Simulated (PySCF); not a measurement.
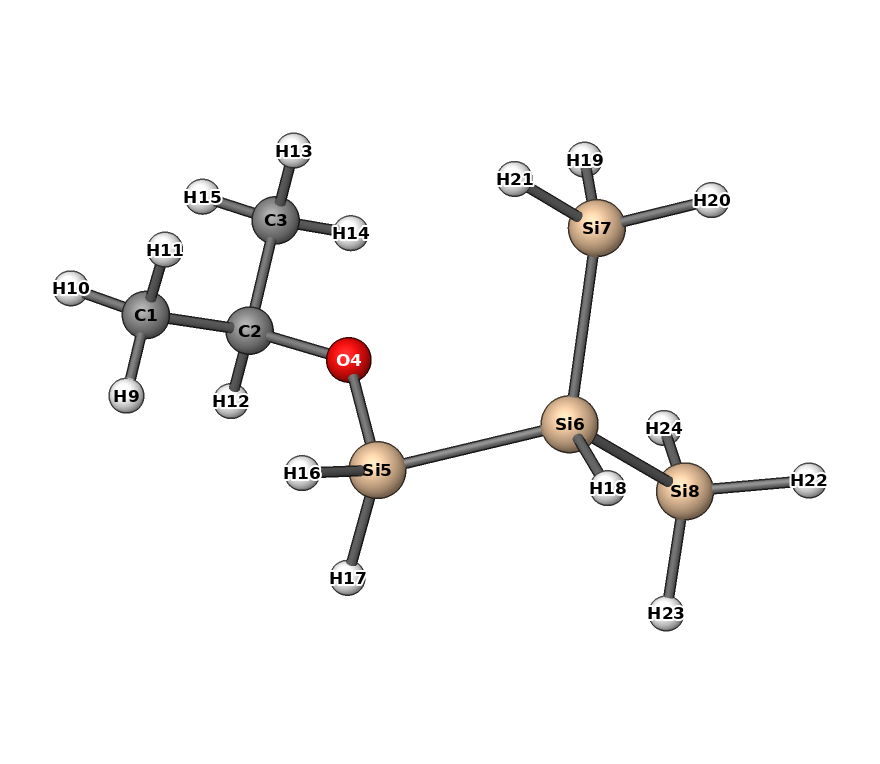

The questions are on isotropic NMR shieldings of the Si atoms. The computed structure is the end point of a GFN2-xTB optimisation. No frequency run is at hand to confirm it as a minimum. Properties computed with GIAO PBE0/pcSseg-1 NMR shielding, non-relativistic, gas phase (PySCF 2.14.0).

Give the isotropic NMR shieldings of the Si atoms atom by atom.

```tsv
atom	σ (ppm)
Si5	373.5
Si6	493.9
Si7	459.0
Si8	460.9
```

The geometry is semi-empirical. Around Si such bond lengths and angles can be off by a tenth of an ångström or more and by several degrees, and values that hang on the shape move with them.

The PBE0/pcSseg-1 NMR shielding run behind this (24 atoms in its input) took 75 s of wall time on one thread (processor not recorded).
